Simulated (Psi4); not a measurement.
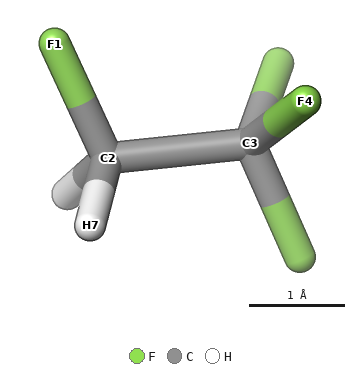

Figure 1. The input geometry (stick view, seen at a tilt; atoms are numbered from 1 in the order of the input).

**Single-point calculation, with input and output: C$_{2}$H$_{2}$F$_{4}$**

C$_{2}$H$_{2}$F$_{4}$, computed with wB97X-D/def2-SVPD, RKS (Psi4 1.11).

The geometry comes from this level: PBE0-D4/def2-TZVP.

**Input (job.dat)**
```
memory 1600 mb

molecule {
  F     -0.224600    -1.506500     0.915200
  C     -0.211200    -0.737800    -0.211700
  C      0.211200     0.674300     0.135500
  F      1.434400     0.711300     0.662400
  F      0.217100     1.411800    -0.982100
  F     -0.624600     1.243600     1.002900
  H      0.502000    -1.148600    -0.930100
  H     -1.212300    -0.705100    -0.647900
  symmetry c1
}

set basis def2-SVPD
set scf_type df
set damping_percentage 30

E, wfn = energy("wb97x-d", return_wfn=True)
print_variables()
```

Launch command:
```bash
psi4 -n 1 job.dat job.out
```

**What the program printed**
```
Psi4 1.11 release

   => Loading Basis Set <=

    Name: DEF2-SVPD
    Role: ORBITAL
    Keyword: BASIS

   => WB97X-D: Empirical Dispersion <=

    Chai and Head-Gordon Dispersion Correction

        s6 =       1.000000

         ---------------------------------------------------------
                                   SCF
                              RKS Reference
                        1 Threads,   1525 MiB Core
         ---------------------------------------------------------

  ==> Geometry <==

    Molecular point group: c1
    Full point group: C1

    Geometry (in Angstrom), charge = 0, multiplicity = 1:

       Center              X                  Y                   Z               Mass
    ------------   -----------------  -----------------  -----------------  -----------------
         F           -0.367004330258    -1.827163275377     0.642065002522    18.998403162730
         C           -0.353604330258    -1.058463275377    -0.484834997478    12.000000000000
         C            0.068795669742     0.353636724623    -0.137634997478    12.000000000000
         F            1.291995669742     0.390636724623     0.389265002522    18.998403162730
         F            0.074695669742     1.091136724623    -1.255234997478    18.998403162730
         F           -0.767004330258     0.922936724623     0.729765002522    18.998403162730
         H            0.359595669742    -1.469263275377    -1.203234997478     1.007825032230
         H           -1.354704330258    -1.025763275377    -0.921034997478     1.007825032230

  Running in c1 symmetry.

  Rotational constants: A =      0.17920  B =      0.09358  C =      0.09220 [cm^-1]
  Rotational constants: A =   5372.36916  B =   2805.47529  C =   2764.03758 [MHz]
  Nuclear repulsion =  273.039960987056929

  Charge       = 0
  Multiplicity = 1
  Electrons    = 50
  Nalpha       = 25
  Nbeta        = 25

  ==> Algorithm <==

  SCF Algorithm Type is DF.
  DIIS enabled.
  MOM disabled.
  Fractional occupation disabled.
  Guess Type is SAD.
  Energy threshold   = 1.00e-06
  Density threshold  = 1.00e-06
  Integral threshold = 1.00e-12

  ==> Primary Basis <==

  Basis Set: DEF2-SVPD
    Blend: DEF2-SVPD
    Number of shells: 60
    Number of basis functions: 148
    Number of Cartesian functions: 160
    Spherical Harmonics?: true
    Max angular momentum: 2

  ==> DFT Potential <==

   => LibXC <=

    Version 7.1.2

   => Composite Functional: WB97X-D <=

    wB97X-D Hyb-GGA Exchange-Correlation Functional

    Deriv               =              1
    GGA                 =           TRUE
    Meta                =          FALSE

    Exchange Hybrid     =           TRUE
    MP2 Hybrid          =          FALSE

   => Exchange-Correlation Functionals <=

    1.0000   wB97X-D range-separated functional

   => Exact (HF) Exchange <=

    0.7780            HF,LR [omega = 0.2000]
    0.2220               HF

   => LibXC Density Thresholds  <==

    XC_HYB_GGA_XC_WB97X_D:  1.00E-14

   => Molecular Quadrature <=

    Radial Scheme          =       TREUTLER
    Pruning Scheme         =           NONE
    Nuclear Scheme         =       TREUTLER

    Blocking Scheme        =         OCTREE
    BS radius alpha        =              1
    Pruning alpha          =              1
    Radial Points          =             75
    Spherical Points       =            302
    Total Points           =         173514
    Total Blocks           =           1352
    Max Points             =            256
    Max Functions          =            146
    Weights Tolerance      =       1.00E-15

   => Loading Basis Set <=

    Name: (DEF2-SVPD AUX)
    Role: JKFIT
    Keyword: DF_BASIS_SCF

  ==> Integral Setup <==

  DFHelper Memory: AOs need 0.247 GiB; user supplied 0.469 GiB.
  SCF_SUBTYPE=INCORE selected. In-core MEM_DF algorithm will be used.
  Using in-core AOs.

  ==> MemDFJK: Density-Fitted J/K Matrices <==

    J tasked:                   Yes
    K tasked:                   Yes
    wK tasked:                  Yes
    Omega:                2.000E-01
    Memory [MiB]:               480
    Algorithm:                 Core
    Schwarz Cutoff:           1E-12
    Mask sparsity (%):       0.6392
    Fitting Condition:        1E-10

   => Auxiliary Basis Set <=

  Basis Set: (DEF2-SVPD AUX)
    Blend: DEF2-UNIVERSAL-JKFIT
    Number of shells: 162
    Number of basis functions: 494
    Number of Cartesian functions: 590
    Spherical Harmonics?: true
    Max angular momentum: 4

  Cached 100.0% of DFT collocation blocks in 0.648 [GiB].

  Minimum eigenvalue in the overlap matrix is 2.8857108756E-04.
  Reciprocal condition number of the overlap matrix is 2.8321695903E-05.
    Using symmetric orthogonalization.

  ==> Pre-Iterations <==

  SCF Guess: Superposition of Atomic Densities via on-the-fly atomic UHF (no occupation information).

   -------------------------
    Irrep   Nso     Nmo
   -------------------------
     A        148     148
   -------------------------
    Total     148     148
   -------------------------

  ==> Iterations <==

                           Total Energy        Delta E     RMS |[F,P]|

   @DF-RKS iter SAD:  -476.00843635329426   -4.76008e+02   0.00000e+00
   @DF-RKS iter   1:  -476.20658479056675   -1.98148e-01   3.91857e-03 ADIIS/DIIS
   @DF-RKS iter   2:  -476.21455688122870   -7.97209e-03   4.08513e-03 ADIIS/DIIS/DAMP=30%
   @DF-RKS iter   3:  -475.82665773863317    3.87899e-01   4.37791e-04 ADIIS/DIIS/DAMP=30%
   @DF-RKS iter   4:  -476.24536417032061   -4.18706e-01   7.30616e-04 ADIIS/DIIS/DAMP=30%
   @DF-RKS iter   5:  -476.26029468493124   -1.49305e-02   3.49329e-04 ADIIS/DIIS/DAMP=30%
   @DF-RKS iter   6:  -476.28543045820459   -2.51358e-02   1.34777e-04 ADIIS/DIIS/DAMP=30%
   @DF-RKS iter   7:  -476.30622554191535   -2.07951e-02   7.27321e-05 DIIS/DAMP=30%
   @DF-RKS iter   8:  -476.31590663922339   -9.68110e-03   3.87114e-05 DIIS/DAMP=30%
   @DF-RKS iter   9:  -476.32070784118048   -4.80120e-03   2.10346e-05 DIIS/DAMP=30%
   @DF-RKS iter  10:  -476.32172124550715   -1.01340e-03   7.24410e-06 DIIS/DAMP=30%
   @DF-RKS iter  11:  -476.32324786435697   -1.52662e-03   2.89909e-06 DIIS/DAMP=30%
   @DF-RKS iter  12:  -476.32409570321772   -8.47839e-04   1.98869e-06 DIIS/DAMP=30%
   @DF-RKS iter  13:  -476.32420315783293   -1.07455e-04   8.03581e-07 DIIS/DAMP=30%
   @DF-RKS iter  14:  -476.32431276665034   -1.09609e-04   2.61298e-07 DIIS/DAMP=30%
   @DF-RKS iter  15:  -476.32439952706159   -8.67604e-05   2.32878e-07 DIIS/DAMP=30%
   @DF-RKS iter  16:  -476.32439974000329   -2.12942e-07   6.74747e-08 DIIS/DAMP=30%
  Energy and wave function converged.

  ==> Post-Iterations <==

   Electrons on quadrature grid:
      Ntotal   =   49.9999902857 ; deviation = -9.714e-06

    Orbital Energies [Eh]
    ---------------------

    Doubly Occupied:

       1A    -24.879410     2A    -24.875862     3A    -24.875807
       4A    -24.848434     5A    -10.570806     6A    -10.418947
       7A     -1.432602     8A     -1.338869     9A     -1.335934
      10A     -1.324791    11A     -0.895042    12A     -0.786364
      13A     -0.715659    14A     -0.715636    15A     -0.690178
      16A     -0.625518    17A     -0.622527    18A     -0.583779
      19A     -0.582848    20A     -0.555447    21A     -0.542836
      22A     -0.541854    23A     -0.523599    24A     -0.473622
      25A     -0.465355

    Virtual:

      26A      0.082171    27A      0.105109    28A      0.125351
      29A      0.135266    30A      0.154311    31A      0.176615
      32A      0.180205    33A      0.181960    34A      0.201633
      35A      0.213508    36A      0.241458    37A      0.241924
      38A      0.250797    39A      0.257309    40A      0.265382
      41A      0.282287    42A      0.299554    43A      0.315163
      44A      0.318646    45A      0.321921    46A      0.341586
      47A      0.371487    48A      0.379833    49A      0.388018
      50A      0.398293    51A      0.421727    52A      0.424074
      53A      0.452301    54A      0.456940    55A      0.467567
      56A      0.481914    57A      0.500242    58A      0.526144
      59A      0.533199    60A      0.562440    61A      0.566780
      62A      0.575972    63A      0.597311    64A      0.604662
      65A      0.645912    66A      0.652270    67A      0.700869
      68A      0.739557    69A      0.751871    70A      0.758937
      71A      0.780439    72A      0.796234    73A      0.809811
      74A      0.810314    75A      0.839074    76A      0.851555
      77A      0.863246    78A      0.875668    79A      0.891179
      80A      0.917387    81A      0.919572    82A      0.928149
      83A      0.948100    84A      0.978705    85A      0.981338
      86A      1.018941    87A      1.042949    88A      1.068860
      89A      1.084610    90A      1.095735    91A      1.114764
      92A      1.125321    93A      1.202888    94A      1.224865
      95A      1.336506    96A      1.345035    97A      1.601811
      98A      1.637904    99A      1.653883   100A      1.683686
     101A      1.727220   102A      1.820111   103A      1.842199
     104A      1.843871   105A      1.865974   106A      1.886841
     107A      1.965029   108A      1.993228   109A      2.007665
     110A      2.055709   111A      2.069884   112A      2.074043
     113A      2.139550   114A      2.156163   115A      2.186290
     116A      2.191486   117A      2.225217   118A      2.259325
     119A      2.320783   120A      2.403896   121A      2.477984
     122A      2.491386   123A      2.545080   124A      2.545846
     125A      2.585459   126A      2.630653   127A      2.983757
     128A      3.084135   129A      3.320932   130A      3.393347
     131A      3.394100   132A      3.405595   133A      3.412304
     134A      3.426699   135A      3.454680   136A      3.465849
     137A      3.470724   138A      3.493981   139A      3.499662
     140A      3.564048   141A      3.599350   142A      3.609935
     143A      3.769822   144A      3.772497   145A      3.863155
     146A      3.982894   147A      4.097760   148A      4.106456

    Final Occupation by Irrep:
              A
    DOCC [    25 ]
    NA   [    25 ]
    NB   [    25 ]

  @DF-RKS Final Energy:  -476.32439974000329

   => Energetics <=

    Nuclear Repulsion Energy =            273.0399609870569293
    One-Electron Energy =               -1202.5987716362617448
    Two-Electron Energy =                 490.8510443264343621
    DFT Exchange-Correlation Energy =     -37.6144839396038222
    Empirical Dispersion Energy =          -0.0021494776290015
    VV10 Nonlocal Energy =                  0.0000000000000000
    Total Energy =                       -476.3243997400032868

Computation Completed

Properties will be evaluated at   0.000000,   0.000000,   0.000000 [a0]

Properties computed using the SCF density matrix

 Multipole Moments:

 ------------------------------------------------------------------------------------
     Multipole            Electronic (a.u.)      Nuclear  (a.u.)        Total (a.u.)
 ------------------------------------------------------------------------------------

 L = 1.  Multiply by 2.5417464519 to convert [e a0] to [Debye]
 Dipole X            :          0.9444066           -1.1523862           -0.2079796
 Dipole Y            :          2.5294365           -2.8838426           -0.3544061
 Dipole Z            :          1.7628258           -2.4686435           -0.7058176
 Magnitude           :                                                    0.8167238

 ------------------------------------------------------------------------------------

	total time  =         12 seconds =       0.20 minutes

  Variable Map:
  ----------------------------------------------------------------------------
  "CURRENT ENERGY"                       =>    -476.324399740003
  "CURRENT REFERENCE ENERGY"             =>    -476.324399740003
  "DD SOLVATION ENERGY"                  =>       0.000000000000
  "DFT FUNCTIONAL TOTAL ENERGY"          =>    -476.322250262374
  "DFT TOTAL ENERGY"                     =>    -476.324399740003
  "DFT VV10 ENERGY"                      =>       0.000000000000
  "DFT XC ENERGY"                        =>     -37.614483939604
  "DISPERSION CORRECTION ENERGY"         =>      -0.002149477629
  "GRID ELECTRONS ALPHA"                 =>      24.999995142849
  "GRID ELECTRONS BETA"                  =>      24.999995142849
  "GRID ELECTRONS TOTAL"                 =>      49.999990285698
  "NUCLEAR REPULSION ENERGY"             =>     273.039960987057
  "ONE-ELECTRON ENERGY"                  =>   -1202.598771636262
  "PCM POLARIZATION ENERGY"              =>       0.000000000000
  "PE ENERGY"                            =>       0.000000000000
  "SCF ITERATION ENERGY"                 =>    -476.324399740003
  "SCF ITERATIONS"                       =>      16.000000000000
  "SCF TOTAL ENERGY"                     =>    -476.324399740003
  "TWO-ELECTRON ENERGY"                  =>     490.851044326434
  "WB97X-D DISPERSION CORRECTION ENERGY" =>      -0.002149477629
  "XC GRID RADIAL POINTS"                =>      75.000000000000
  "XC GRID SPHERICAL POINTS"             =>     302.000000000000
  "XC GRID TOTAL POINTS"                 =>  173514.000000000000

  Array Variable Map:
  ----------------------------------------------------------------------------
  "CURRENT DIPOLE"                       =>      -0.207979618541 ... -0.705817647111 1 by 3
  "SCF DIPOLE"                           =>      -0.207979618541 ... -0.705817647111 1 by 3
  "SCF TOTAL ENERGIES"                   =>    -476.008436353294 ... -476.324399740003 1 by 17

    Psi4 run time: 0:00:11.80
```

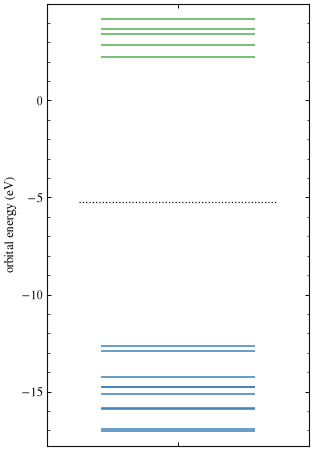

Figure 2. Orbital energies near the frontier; the dotted line parts filled from empty levels, and levels within 0.02 eV of each other stand side by side. Highest filled −12.66 eV, lowest empty 2.24 eV, 14.90 eV apart.

**Results in brief**

- outcome: converged
- total energy: −476.324400 hartree
- dispersion energy: −0.002149 hartree
- basis functions: 148
- HOMO: −12.66 eV
- LUMO: 2.24 eV
- dipole moment: 2.08 D
- hardware: 1 thread of Intel Xeon (Granite Rapids), 64 GiB of memory available, shared host
- wall time: 13 s
- peak memory: 1.1 GiB
